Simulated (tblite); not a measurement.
**Relaxed scan, with input and output: B4H9Cl**

System: B4H9Cl (arachno-B4H10 (Cl for H, site b on B)).
Method: GFN2-xTB relaxed scan under a harmonic restraint, gas phase (tblite 0.8.0).

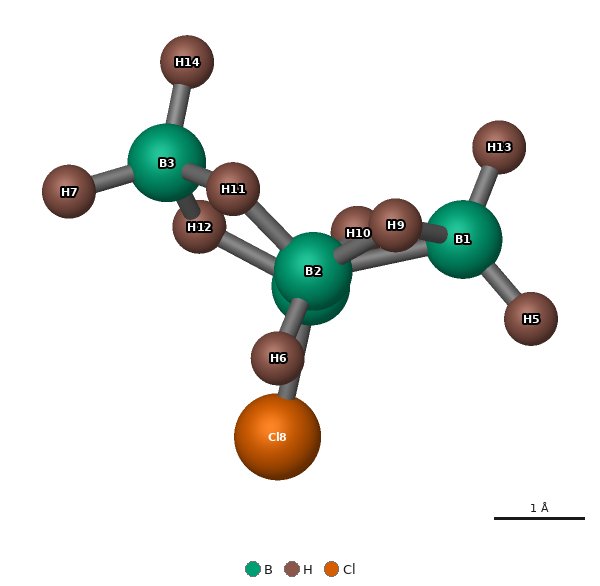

The structure (ball-and-stick view, seen at a tilt; atoms are numbered from 1 in the order of the input). Bond lengths as drawn: B–B 1.72 to 1.78 Å, B–Cl 1.79 Å and B–H 1.17 to 1.41 Å.

The input:
```
{"job": {"xc": "GFN2-xTB", "basis": "xTB", "coordinate": [["d", [9, 0], 1], ["d", [9, 1], -1]], "kind": "drive"}, "charge": 0, "multiplicity": 1}
B     -0.158163     0.954971     1.546515
B     -0.373329    -0.450926     0.574847
B     -0.644276    -0.411351    -1.602266
B      1.142238     0.060860    -0.207485
H      0.388353     0.825231     2.571793
H     -0.302408    -1.549497     0.992979
H     -0.853770    -1.442544    -2.122713
Cl     2.451824    -1.124767     0.076776
H     -1.182381     0.199047     1.397253
H      1.566128     1.107510    -0.507739
H     -1.189110    -0.492412    -0.428530
H      0.603450    -0.298274    -1.457740
H     -0.375603     2.044326     1.174761
H     -1.050476     0.578485    -2.085736
```

The first line tells a small driver script what to run in tblite; the rest is the geometry in Å.

Run on 1 CPU thread, shared host.

Launch command:
```bash
OMP_NUM_THREADS=1 python <driver script> task.json out
```

Log:
```
point  coordinate     E/eV
  0      0.077     -382.16221
  1      0.204     -382.08779
  2      0.332     -382.00335
  3      0.463     -381.91705
  4      0.614     -382.14547
  5      0.749     -382.15788
  6      0.878     -382.12480
  7      1.008     -382.08688
```

Summary:

| quantity | value |
| --- | --- |
| outcome | converged |
| wall time | 1.4 s |
| peak memory | 0.18 GiB |

Hardware used: one thread of Arm Neoverse V2. The machine was shared with other jobs.
